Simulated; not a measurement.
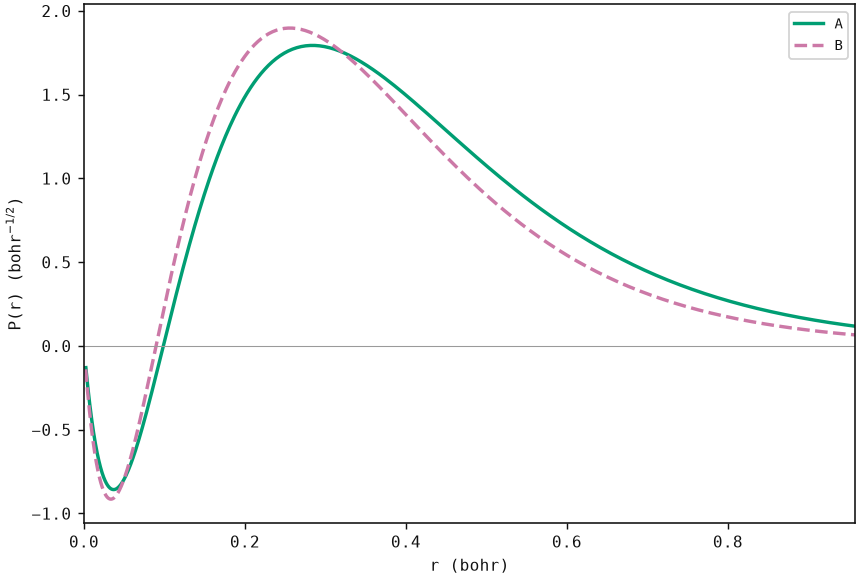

Two nuclei with the same 18 electrons, [Ar], were computed: Sc³⁺; V⁵⁺. Method: scalar-relativistic Kohn-Sham, LB94 model potential, spin-unpolarised, spherical densities, finite nucleus; computed with the in-house radial solver.

The plot shows P(r) = r R(r) of the 2s orbital in both runs (large components where relativistic).

> Which curve belongs to which run?

A is Sc³⁺ (⟨r⟩ = 0.342 bohr, eigenvalue −529.4 eV); B is V⁵⁺ (⟨r⟩ = 0.307 bohr, eigenvalue −709.6 eV). The larger nuclear charge pulls the orbital in.

Of two timed runs behind this, the shorter needed 2.7 s of wall time and the longer 2.8 s, on one thread (processor not recorded).
